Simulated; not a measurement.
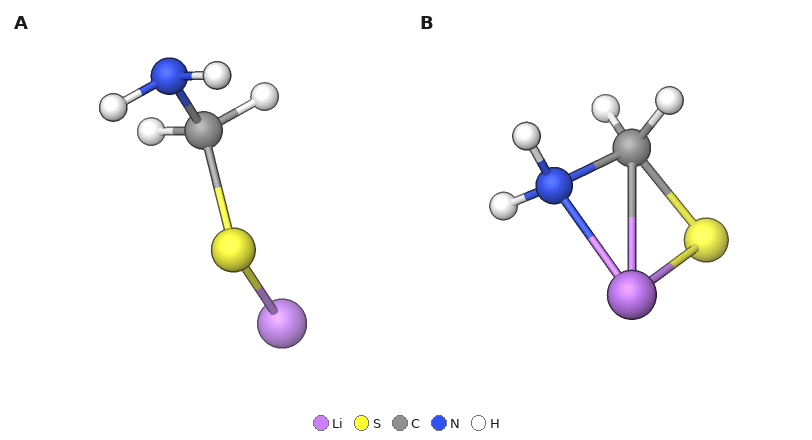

2 stationary structures of one formula. Geometries: PBE0-D4/def2-TZVP. Electronic energies: RHF-CCSD(T) (frozen core)/def2-TZVPP, without zero-point energy. No frequency run is at hand to confirm each as a minimum. Each is one conformer, not always the lowest.

Which structure is the most stable?

B is lowest (C1); A lies 64.7 kJ/mol above it (Cs).

Give E(B) − E(A) in kJ/mol at these levels too: PBE0-D4/def2-TZVP; PBE0-D4/def2-TZVPP; PBE-D4/def2-TZVPP; r2SCAN-D4/def2-TZVPP; ωB97M-V/def2-TZVPP; B3LYP-D4/def2-TZVPP; RHF-CCSD(T) (frozen core)/def2-TZVPP.

| level | E(B) − E(A) (kJ/mol) |
| --- | --- |
| PBE0-D4/def2-TZVP | −63.0 |
| PBE0-D4/def2-TZVPP | −62.7 |
| PBE-D4/def2-TZVPP | −60.3 |
| r2SCAN-D4/def2-TZVPP | −60.2 |
| ωB97M-V/def2-TZVPP | −65.3 |
| B3LYP-D4/def2-TZVPP | −62.1 |
| RHF-CCSD(T) (frozen core)/def2-TZVPP | −64.7 |

Timing: 14 timed runs behind this (inputs of 8 atoms) took 1.9 to 37 s of wall time each (median 3.6 s), on 2 threads of Arm Neoverse V2. The hosts were shared, and the program was a development build.
